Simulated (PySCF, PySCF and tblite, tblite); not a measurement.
# C6H12O2: a path driven as ring inversion, and NMR exchange, part 2 of 3

PySCF and tblite. Atoms count from 0. Earlier steps stand in the parts before.

### Step 12. Saddle search, leg 5

What the job is given:

```
{"job": {"xc": "GFN2-xTB", "basis": "xTB", "kind": "saddle"}, "charge": 0, "multiplicity": 1}
C      1.771160     0.297593    -0.386278
C      1.348241    -1.186142    -0.465511
C     -0.083322    -1.554406    -0.083832
O     -1.049229    -0.849424    -0.846412
C     -2.018647    -0.202631    -0.068384
C     -1.486975     1.087042     0.594506
O     -0.190462     0.953644     1.128096
C      0.873038     1.366793     0.298922
H      1.930837     0.654383    -1.404604
H      2.742023     0.323832     0.110194
H      1.992940    -1.776934     0.188118
H      1.516186    -1.528065    -1.488041
H     -0.237346    -1.384783     0.984101
H     -0.217417    -2.629055    -0.283481
H     -2.837503     0.053728    -0.745450
H     -2.400766    -0.884460     0.704404
H     -1.507186     1.905899    -0.136419
H     -2.143239     1.350727     1.430985
H      0.475971     2.031991    -0.477749
H      1.521697     1.970268     0.946834
```

Log:

```text
step      E/eV     max force
  0    -736.64832   0.0037
  1    -736.58855   0.7776
  2    -736.65835   0.0727
  3    -736.66155   0.0406
  4    -736.66636   0.1418
  5    -736.66269   0.0175
  6    -736.66629   0.0170
  7    -736.67194   0.0367
  8    -736.67831   0.0632
  9    -736.68568   0.0641
 10    -736.69381   0.0684
 11    -736.70264   0.0636
 12    -736.71480   0.0620
 13    -736.72696   0.0979
 14    -736.73974   0.0892
 15    -736.75194   0.0928
 16    -736.76290   0.0916
 17    -736.77232   0.0472
 18    -736.77745   0.0760
 19    -736.77932   0.0452
 20    -736.77959   0.0117
 21    -736.77962   0.0050
 22    -736.77962   0.0000
lowest wavenumbers (cm-1): -176.4 115.5 193.3 250.3 280.3 334.0
```

Point group C1; 1 imaginary mode, 176i cm⁻¹, carried by C0, H8, H9, C7. Steps downhill from it reached both ends.

The saddle lies 3.0 kcal/mol below the top of the band, so the search moved to another arrangement of the atoms than the band's.

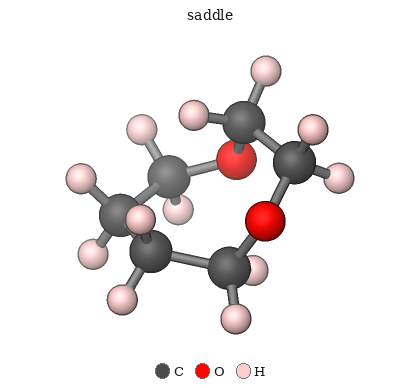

The saddle point.

### Step 13. Shieldings, start: B3LYP/pcSseg-1

What the job is given:

```
{"job": {"kind": "nmr", "xc": "B3LYP", "basis": "pcSseg-1", "pop": false}, "charge": 0, "multiplicity": 1}
C      1.544671     0.190574    -0.561707
C      1.207741    -1.119729     0.154631
C     -0.143380    -1.749157    -0.208890
O     -1.255202    -1.256646     0.500807
C     -1.898514    -0.120317    -0.022004
C     -1.366246     1.224152     0.504355
O     -0.337309     1.795085    -0.266229
C      0.986030     1.465380     0.083807
H      1.202667     0.148947    -1.597835
H      2.631490     0.297397    -0.576330
H      1.242456    -0.974633     1.236279
H      1.974644    -1.852570    -0.105095
H     -0.108503    -2.812366     0.051990
H     -0.314633    -1.664303    -1.291864
H     -1.855964    -0.114756    -1.119135
H     -2.943276    -0.217231     0.290297
H     -2.184432     1.950519     0.467586
H     -1.051376     1.098410     1.548664
H      1.576767     2.317411    -0.269554
H      1.087220     1.404514     1.177193
```

Log:

```text
coarse grid: 16128 points
cycle   1  E = -386.0287354452  dE =  9.756e-01  |g| = 8.226e-01  |ddm| = 3.827e+00
cycle   2  E = -385.8532554681  dE =  1.755e-01  |g| = 1.284e+00  |ddm| = 1.994e+00
cycle   3  E = -386.1529247754  dE = -2.997e-01  |g| = 1.199e-01  |ddm| = 1.388e+00
cycle   4  E = -386.1552938810  dE = -2.369e-03  |g| = 4.721e-02  |ddm| = 1.120e-01
cycle   5  E = -386.1558125690  dE = -5.187e-04  |g| = 1.131e-02  |ddm| = 4.469e-02
cycle   6  E = -386.1558400889  dE = -2.752e-05  |g| = 1.031e-03  |ddm| = 1.124e-02
cycle   7  E = -386.1558403490  dE = -2.601e-07  |g| = 1.591e-04  |ddm| = 1.339e-03
final grid: 154128 points
cycle   8  E = -386.2431538253  dE = -6.105e-05  |g| = 9.166e-03  |ddm| = 3.259e-02
cycle   9  E = -386.2431351155  dE =  1.871e-05  |g| = 1.355e-02  |ddm| = 1.497e-02
cycle  10  E = -386.2431713228  dE = -3.621e-05  |g| = 1.262e-03  |ddm| = 9.007e-03
cycle  11  E = -386.2431716367  dE = -3.139e-07  |g| = 2.393e-04  |ddm| = 1.379e-03
cycle  12  E = -386.2431716482  dE = -1.144e-08  |g| = 5.331e-05  |ddm| = 2.781e-04
cycle  13  E = -386.2431716487  dE = -5.689e-10  |g| = 1.402e-05  |ddm| = 6.231e-05
converged SCF energy = -386.2431716487

GIAO shielding tensors (ppm)
atom      isotropic    diamagn.    paramagn.     s11        s22        s33       span
  0 C      142.440     248.104    -105.664    129.292    145.341    152.687     23.395
  1 C      142.469     248.111    -105.642    129.316    145.353    152.738     23.421
  2 C       98.389     243.251    -144.862     68.831     87.440    138.895     70.064
  3 O      264.704     397.265    -132.561    215.558    257.892    320.662    105.104
  4 C       97.805     244.948    -147.143     68.104     90.318    134.994     66.890
  5 C       97.809     244.950    -147.140     68.093     90.314    135.021     66.929
  6 O      264.694     397.271    -132.577    215.593    257.779    320.710    105.118
  7 C       98.372     243.249    -144.876     68.805     87.423    138.888     70.083
  8 H       30.222      31.681      -1.459     28.090     28.713     33.861      5.771
  9 H       30.190      30.280      -0.090     25.332     29.363     35.875     10.543
 10 H       30.222      31.683      -1.460     28.089     28.712     33.865      5.776
 11 H       30.192      30.284      -0.092     25.332     29.365     35.877     10.545
 12 H       27.285      28.778      -1.493     21.875     27.856     32.125     10.250
 13 H       28.522      30.769      -2.247     24.154     29.052     32.360      8.206
 14 H       28.346      30.618      -2.272     24.610     28.268     32.159      7.549
 15 H       27.664      28.881      -1.217     22.741     27.666     32.583      9.842
 16 H       27.665      28.881      -1.217     22.743     27.667     32.585      9.842
 17 H       28.347      30.619      -2.272     24.613     28.265     32.161      7.547
 18 H       27.285      28.776      -1.491     21.877     27.852     32.126     10.249
 19 H       28.522      30.769      -2.247     24.157     29.050     32.358      8.201
```

Run time: 29 s. Hardware: 1 thread of AMD EPYC 7B13, shared host; peak memory 0.88 GiB.

Key values: HOMO -6.59 eV, LUMO 1.18 eV; dipole 0.93 D.

### Step 14. Shieldings, saddle of leg 1: B3LYP/pcSseg-1

What the job is given:

```
{"job": {"kind": "nmr", "xc": "B3LYP", "basis": "pcSseg-1", "pop": false}, "charge": 0, "multiplicity": 1}
C      1.337940     0.313576    -0.612845
C      1.381961    -1.166529    -0.244010
C     -0.016202    -1.741890     0.019607
O     -0.844962    -0.933188     0.827179
C     -1.742015    -0.081566     0.159976
C     -1.434517     1.446935     0.083650
O     -0.177612     1.993214     0.436410
C      0.960572     1.180334     0.603153
H      0.613561     0.479584    -1.412431
H      2.314823     0.616366    -0.992093
H      2.000413    -1.286744     0.647204
H      1.836078    -1.745499    -1.050298
H      0.080629    -2.693424     0.554077
H     -0.515870    -1.939657    -0.939465
H     -1.899136    -0.451724    -0.862387
H     -2.694939    -0.182176     0.694225
H     -1.651441     1.764045    -0.948528
H     -2.143932     1.967297     0.737353
H      1.747225     1.912594     0.806741
H      0.847425     0.548455     1.492483
```

Log:

```text
coarse grid: 16128 points
cycle   1  E = -386.0052415992  dE =  9.780e-01  |g| = 8.249e-01  |ddm| = 3.836e+00
cycle   2  E = -385.8276952090  dE =  1.775e-01  |g| = 1.290e+00  |ddm| = 1.934e+00
cycle   3  E = -386.1293614463  dE = -3.017e-01  |g| = 1.201e-01  |ddm| = 1.337e+00
cycle   4  E = -386.1317281318  dE = -2.367e-03  |g| = 4.886e-02  |ddm| = 1.136e-01
cycle   5  E = -386.1322733545  dE = -5.452e-04  |g| = 1.121e-02  |ddm| = 4.585e-02
cycle   6  E = -386.1322980063  dE = -2.465e-05  |g| = 2.247e-03  |ddm| = 1.046e-02
cycle   7  E = -386.1322987851  dE = -7.787e-07  |g| = 9.390e-04  |ddm| = 2.351e-03
final grid: 154128 points
cycle   8  E = -386.2195323686  dE = -6.118e-05  |g| = 8.268e-03  |ddm| = 3.509e-02
cycle   9  E = -386.2195179118  dE =  1.446e-05  |g| = 1.192e-02  |ddm| = 1.406e-02
cycle  10  E = -386.2195472085  dE = -2.930e-05  |g| = 1.197e-03  |ddm| = 8.409e-03
cycle  11  E = -386.2195474775  dE = -2.690e-07  |g| = 2.713e-04  |ddm| = 1.290e-03
cycle  12  E = -386.2195474917  dE = -1.422e-08  |g| = 4.808e-05  |ddm| = 2.725e-04
cycle  13  E = -386.2195474921  dE = -4.409e-10  |g| = 1.699e-05  |ddm| = 6.407e-05
converged SCF energy = -386.2195474921

GIAO shielding tensors (ppm)
atom      isotropic    diamagn.    paramagn.     s11        s22        s33       span
  0 C      152.369     249.337     -96.968    138.244    153.481    165.382     27.138
  1 C      147.297     249.237    -101.940    138.867    148.118    154.907     16.040
  2 C       96.871     242.404    -145.534     60.802     78.943    150.868     90.066
  3 O      296.918     398.893    -101.975    254.343    276.830    359.580    105.237
  4 C      100.948     243.819    -142.871     62.075     84.994    155.775     93.701
  5 C      115.669     241.102    -125.433     87.752    105.709    153.547     65.795
  6 O      299.446     393.454     -94.008    238.357    280.108    379.873    141.515
  7 C      108.205     244.212    -136.008     75.210    103.227    146.176     70.966
  8 H       30.314      32.913      -2.599     27.995     29.583     33.364      5.369
  9 H       29.798      30.504      -0.706     25.009     28.621     35.764     10.756
 10 H       30.158      30.943      -0.785     26.575     28.565     35.336      8.761
 11 H       30.539      30.071       0.468     26.600     28.375     36.640     10.040
 12 H       27.103      28.516      -1.413     22.371     27.065     31.874      9.504
 13 H       28.415      30.498      -2.083     23.189     28.970     33.086      9.896
 14 H       28.237      31.096      -2.859     23.965     28.781     31.965      8.000
 15 H       27.049      28.695      -1.646     21.954     27.006     32.188     10.235
 16 H       27.797      29.390      -1.593     23.763     27.115     32.512      8.748
 17 H       27.628      28.312      -0.684     22.638     27.381     32.865     10.227
 18 H       27.551      29.349      -1.798     22.675     28.098     31.880      9.205
 19 H       27.115      31.592      -4.477     24.878     27.154     29.313      4.435
```

It took 34 s on 1 thread of AMD EPYC 7B13, shared host; peak memory 1 GiB.

This run: HOMO -6.44 eV, LUMO 0.90 eV; dipole 2.06 D.

Orbitals, density, ELF and potential are computed afterwards from the orbital file.

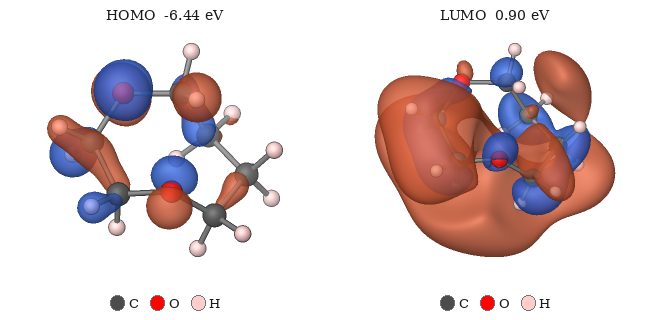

B3LYP/pcSseg-1 orbitals near the gap, drawn at the value that encloses 70 % of each; the two colours are the two signs.

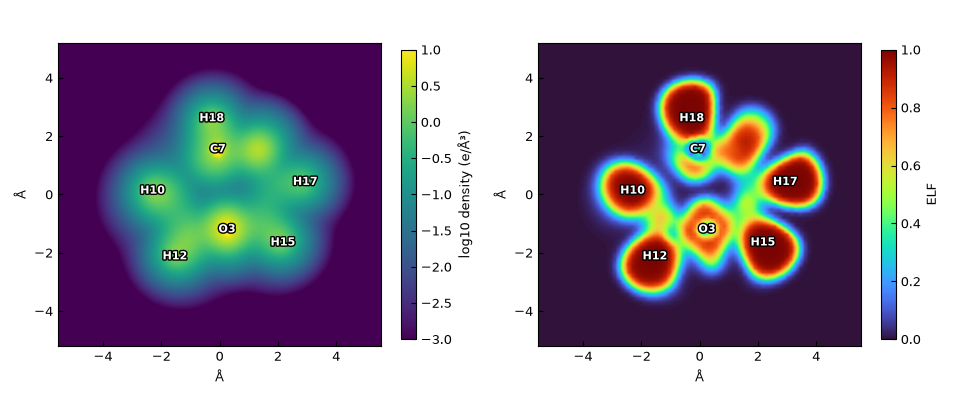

Density (left) and ELF (right) in a plane through or near 7 of the atoms.

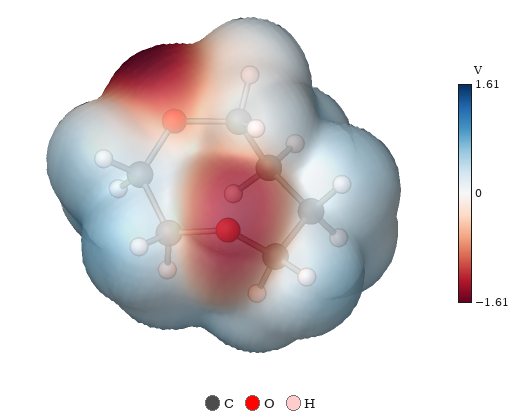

Electrostatic potential on the surface of density 0.002 e/bohr³; red is low, blue high. It runs from -1.61 V near O6 to 0.82 V near H14.

### Step 15. Single-point energy, minimum 1: B3LYP/pcSseg-1

What the job is given:

```
{"job": {"kind": "sp", "xc": "B3LYP", "basis": "pcSseg-1", "pop": false}, "charge": 0, "multiplicity": 1}
C      1.489061     0.432403    -0.499696
C      1.326333    -1.080452    -0.330944
C     -0.120036    -1.587267    -0.271822
O     -0.809828    -1.098446     0.862676
C     -1.795814    -0.118206     0.639992
C     -1.373083     1.095192    -0.199653
O     -0.353310     1.893686     0.345383
C      0.874419     1.252041     0.647542
H      1.061062     0.761748    -1.448421
H      2.558863     0.645230    -0.541777
H      1.818722    -1.379715     0.596604
H      1.826222    -1.588306    -1.158855
H     -0.096994    -2.679736    -0.170556
H     -0.657766    -1.348000    -1.195800
H     -2.671598    -0.568652     0.143812
H     -2.086354     0.209297     1.641063
H     -1.107005     0.765817    -1.214668
H     -2.234588     1.763412    -0.281872
H      1.530037     2.088229     0.904599
H      0.762296     0.616778     1.534871
```

Log:

```text
coarse grid: 16128 points
cycle   1  E = -386.0220707230  dE =  9.806e-01  |g| = 8.283e-01  |ddm| = 3.838e+00
cycle   2  E = -385.8371006290  dE =  1.850e-01  |g| = 1.306e+00  |ddm| = 2.017e+00
cycle   3  E = -386.1476480428  dE = -3.105e-01  |g| = 1.191e-01  |ddm| = 1.415e+00
cycle   4  E = -386.1499709269  dE = -2.323e-03  |g| = 4.773e-02  |ddm| = 1.085e-01
cycle   5  E = -386.1504992612  dE = -5.283e-04  |g| = 1.146e-02  |ddm| = 4.559e-02
cycle   6  E = -386.1505271953  dE = -2.793e-05  |g| = 1.176e-03  |ddm| = 1.124e-02
cycle   7  E = -386.1505275104  dE = -3.152e-07  |g| = 3.484e-04  |ddm| = 1.606e-03
final grid: 154128 points
cycle   8  E = -386.2389110415  dE = -6.486e-05  |g| = 8.471e-03  |ddm| = 3.357e-02
cycle   9  E = -386.2388968070  dE =  1.423e-05  |g| = 1.209e-02  |ddm| = 1.363e-02
cycle  10  E = -386.2389264877  dE = -2.968e-05  |g| = 1.328e-03  |ddm| = 8.137e-03
cycle  11  E = -386.2389268098  dE = -3.221e-07  |g| = 3.312e-04  |ddm| = 1.469e-03
cycle  12  E = -386.2389268317  dE = -2.192e-08  |g| = 6.289e-05  |ddm| = 3.769e-04
cycle  13  E = -386.2389268325  dE = -7.944e-10  |g| = 1.301e-05  |ddm| = 7.208e-05
converged SCF energy = -386.2389268325
```

Wall time 12 s (1 thread of AMD EPYC 7B13, shared host); peak memory 0.67 GiB.

Key values: HOMO -6.46 eV, LUMO 1.15 eV; dipole 1.65 D.

Single-point energy, minimum 2: B3LYP/pcSseg-1:

What the job is given:

```
{"job": {"kind": "sp", "xc": "B3LYP", "basis": "pcSseg-1", "pop": false}, "charge": 0, "multiplicity": 1}
C      1.476307     0.382643    -0.395454
C      1.142482    -1.079989    -0.073053
C     -0.179101    -1.603005    -0.648409
O     -1.331779    -1.453575     0.153885
C     -1.603954    -0.194595     0.733860
C     -1.443617     1.014846    -0.199885
O     -0.425981     1.928150     0.154417
C      0.841081     1.428647     0.528235
H      1.211957     0.607718    -1.430709
H      2.557939     0.501279    -0.303594
H      1.152837    -1.237112     1.007487
H      1.934485    -1.699690    -0.498821
H     -0.113365    -2.687546    -0.775499
H     -0.337989    -1.164336    -1.645667
H     -2.642800    -0.281560     1.060581
H     -0.987370    -0.044761     1.630090
H     -1.298895     0.660762    -1.229192
H     -2.351136     1.622920    -0.185805
H      1.462332     2.328972     0.535636
H      0.818142     1.036757     1.556803
```

Log:

```text
coarse grid: 16128 points
cycle   1  E = -386.0138465266  dE =  9.784e-01  |g| = 8.279e-01  |ddm| = 3.847e+00
cycle   2  E = -385.8515937963  dE =  1.623e-01  |g| = 1.265e+00  |ddm| = 1.923e+00
cycle   3  E = -386.1384176389  dE = -2.868e-01  |g| = 1.189e-01  |ddm| = 1.302e+00
cycle   4  E = -386.1407719966  dE = -2.354e-03  |g| = 4.650e-02  |ddm| = 1.070e-01
cycle   5  E = -386.1412759999  dE = -5.040e-04  |g| = 1.112e-02  |ddm| = 4.476e-02
cycle   6  E = -386.1413025004  dE = -2.650e-05  |g| = 1.115e-03  |ddm| = 1.123e-02
cycle   7  E = -386.1413028226  dE = -3.221e-07  |g| = 1.192e-04  |ddm| = 1.547e-03
final grid: 154128 points
cycle   8  E = -386.2305176679  dE = -7.448e-05  |g| = 8.749e-03  |ddm| = 3.535e-02
cycle   9  E = -386.2305030355  dE =  1.463e-05  |g| = 1.239e-02  |ddm| = 1.405e-02
cycle  10  E = -386.2305342116  dE = -3.118e-05  |g| = 1.445e-03  |ddm| = 8.447e-03
cycle  11  E = -386.2305345903  dE = -3.787e-07  |g| = 3.489e-04  |ddm| = 1.574e-03
cycle  12  E = -386.2305346147  dE = -2.435e-08  |g| = 7.469e-05  |ddm| = 3.933e-04
cycle  13  E = -386.2305346158  dE = -1.160e-09  |g| = 1.145e-05  |ddm| = 7.998e-05
cycle  14  E = -386.2305346158  dE = -2.501e-11  |g| = 4.741e-06  |ddm| = 1.135e-05
converged SCF energy = -386.2305346158
```

Run time: 13 s. Hardware: 1 thread of AMD EPYC 7B13, shared host; peak memory 0.67 GiB.

In short: HOMO -6.81 eV, LUMO 1.01 eV; dipole 1.29 D.

### Step 16. Single-point energy, saddle of leg 3: B3LYP/pcSseg-1

What the job is given:

```
{"job": {"kind": "sp", "xc": "B3LYP", "basis": "pcSseg-1", "pop": false}, "charge": 0, "multiplicity": 1}
C      1.335896     0.401577    -0.465878
C      1.127976    -1.056559    -0.026739
C     -0.085625    -1.773933    -0.620138
O     -1.375197    -1.203507    -0.468275
C     -1.603093    -0.221799     0.515964
C     -1.440767     1.201149    -0.062022
O     -0.400680     1.988067     0.466800
C      0.900277     1.439162     0.577290
H      0.828010     0.588737    -1.411845
H      2.402300     0.556516    -0.637046
H      1.097466    -1.109272     1.064007
H      1.989335    -1.649763    -0.341846
H     -0.113732    -2.788052    -0.190032
H      0.051252    -1.875265    -1.703389
H     -2.643198    -0.368512     0.821171
H     -0.971315    -0.355269     1.397473
H     -1.344934     1.101597    -1.153389
H     -2.334762     1.795269     0.140707
H      1.551231     2.317226     0.511900
H      1.029561     1.012628     1.585288
```

Log:

```text
coarse grid: 16128 points
cycle   1  E = -386.0080179660  dE =  9.705e-01  |g| = 8.317e-01  |ddm| = 3.836e+00
cycle   2  E = -385.8459543497  dE =  1.621e-01  |g| = 1.268e+00  |ddm| = 1.937e+00
cycle   3  E = -386.1334009536  dE = -2.874e-01  |g| = 1.157e-01  |ddm| = 1.313e+00
cycle   4  E = -386.1356246974  dE = -2.224e-03  |g| = 4.525e-02  |ddm| = 1.039e-01
cycle   5  E = -386.1360982560  dE = -4.736e-04  |g| = 1.129e-02  |ddm| = 4.405e-02
cycle   6  E = -386.1361256155  dE = -2.736e-05  |g| = 1.185e-03  |ddm| = 1.151e-02
cycle   7  E = -386.1361259458  dE = -3.303e-07  |g| = 3.261e-04  |ddm| = 1.552e-03
final grid: 154128 points
cycle   8  E = -386.2250699527  dE = -9.030e-05  |g| = 8.620e-03  |ddm| = 4.180e-02
cycle   9  E = -386.2250570526  dE =  1.290e-05  |g| = 1.189e-02  |ddm| = 1.410e-02
cycle  10  E = -386.2250863691  dE = -2.932e-05  |g| = 1.475e-03  |ddm| = 8.352e-03
cycle  11  E = -386.2250867525  dE = -3.834e-07  |g| = 3.573e-04  |ddm| = 1.563e-03
cycle  12  E = -386.2250867778  dE = -2.533e-08  |g| = 8.243e-05  |ddm| = 4.093e-04
cycle  13  E = -386.2250867792  dE = -1.404e-09  |g| = 1.353e-05  |ddm| = 8.608e-05
cycle  14  E = -386.2250867792  dE = -3.502e-11  |g| = 5.862e-06  |ddm| = 1.419e-05
converged SCF energy = -386.2250867792
```

Wall time 13 s (1 thread of AMD EPYC 7B13, shared host); peak memory 0.67 GiB.

Key values: HOMO -6.55 eV, LUMO 0.98 eV; dipole 1.81 D.

Single-point energy, minimum 3: B3LYP/pcSseg-1:

What the job is given:

```
{"job": {"kind": "sp", "xc": "B3LYP", "basis": "pcSseg-1", "pop": false}, "charge": 0, "multiplicity": 1}
C      1.370346     0.523633    -0.488367
C      1.339934    -1.008300    -0.536839
C      0.052387    -1.674839    -0.027076
O     -1.146109    -1.170142    -0.570039
C     -1.834656    -0.203349     0.188929
C     -1.441962     1.251866    -0.115377
O     -0.425411     1.814309     0.682005
C      0.811635     1.132546     0.804662
H      0.813035     0.924850    -1.334233
H      2.406630     0.840667    -0.615260
H      2.158988    -1.408292     0.065517
H      1.504674    -1.315774    -1.570886
H      0.010648    -1.632150     1.069660
H      0.085645    -2.732344    -0.314510
H     -2.886240    -0.329032    -0.086905
H     -1.730641    -0.399486     1.264557
H     -1.201420     1.320232    -1.185641
H     -2.301489     1.898177     0.079744
H      1.484502     1.907984     1.181017
H      0.735737     0.359879     1.582845
```

Log:

```text
coarse grid: 16128 points
cycle   1  E = -386.0187164637  dE =  9.751e-01  |g| = 8.257e-01  |ddm| = 3.846e+00
cycle   2  E = -385.8465712089  dE =  1.721e-01  |g| = 1.281e+00  |ddm| = 1.970e+00
cycle   3  E = -386.1431959860  dE = -2.966e-01  |g| = 1.189e-01  |ddm| = 1.357e+00
cycle   4  E = -386.1455263045  dE = -2.330e-03  |g| = 4.699e-02  |ddm| = 1.097e-01
cycle   5  E = -386.1460370524  dE = -5.107e-04  |g| = 1.113e-02  |ddm| = 4.517e-02
cycle   6  E = -386.1460630973  dE = -2.604e-05  |g| = 1.431e-03  |ddm| = 1.119e-02
cycle   7  E = -386.1460634562  dE = -3.589e-07  |g| = 7.353e-04  |ddm| = 1.817e-03
final grid: 154128 points
cycle   8  E = -386.2348185191  dE = -7.086e-05  |g| = 9.246e-03  |ddm| = 3.540e-02
cycle   9  E = -386.2348008438  dE =  1.768e-05  |g| = 1.337e-02  |ddm| = 1.513e-02
cycle  10  E = -386.2348367865  dE = -3.594e-05  |g| = 1.440e-03  |ddm| = 9.229e-03
cycle  11  E = -386.2348371688  dE = -3.823e-07  |g| = 3.472e-04  |ddm| = 1.582e-03
cycle  12  E = -386.2348371934  dE = -2.458e-08  |g| = 7.230e-05  |ddm| = 3.983e-04
cycle  13  E = -386.2348371944  dE = -1.072e-09  |g| = 1.295e-05  |ddm| = 7.970e-05
cycle  14  E = -386.2348371945  dE = -3.297e-11  |g| = 5.102e-06  |ddm| = 1.410e-05
converged SCF energy = -386.2348371945
```

Run time: 13 s. Hardware: 1 thread of AMD EPYC 7B13, shared host; peak memory 0.67 GiB.

Key values: HOMO -6.61 eV, LUMO 1.08 eV; dipole 1.14 D.

[end of part 2 of 3]
